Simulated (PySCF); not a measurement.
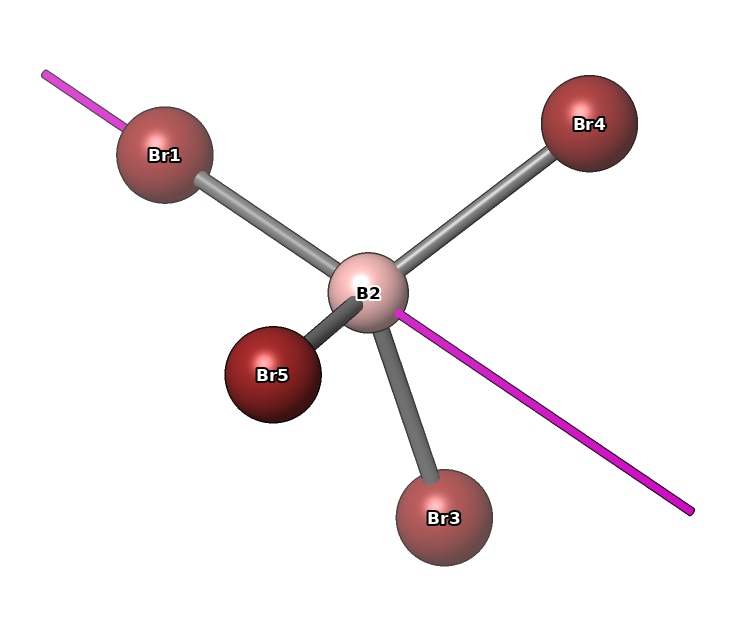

A line through the centre of mass is drawn in. Depth is shown by fading: the farther an atom, the more it takes the colour of the background. The species has charge −1 and is a spin singlet. The computed structure is the end point of a PBE0-D3(BJ)/def2-SVP optimisation. No frequency run is at hand to confirm it as a minimum.

Q: Is the line a proper rotation axis of the structure, and of what order?

A: Yes, a C3 axis. A turn by 120° leaves Br1, B2 in place and moves Br3 → Br5 → Br4 → Br3. The point group is Td.

Run time: the PBE0-D3(BJ)/def2-SVP geometry optimisation behind this (5 atoms in its input) took 94 s (wall time) on one thread of Arm Neoverse N1, with a peak memory of 0.71 GiB. The host was shared with other jobs, which can slow a run.
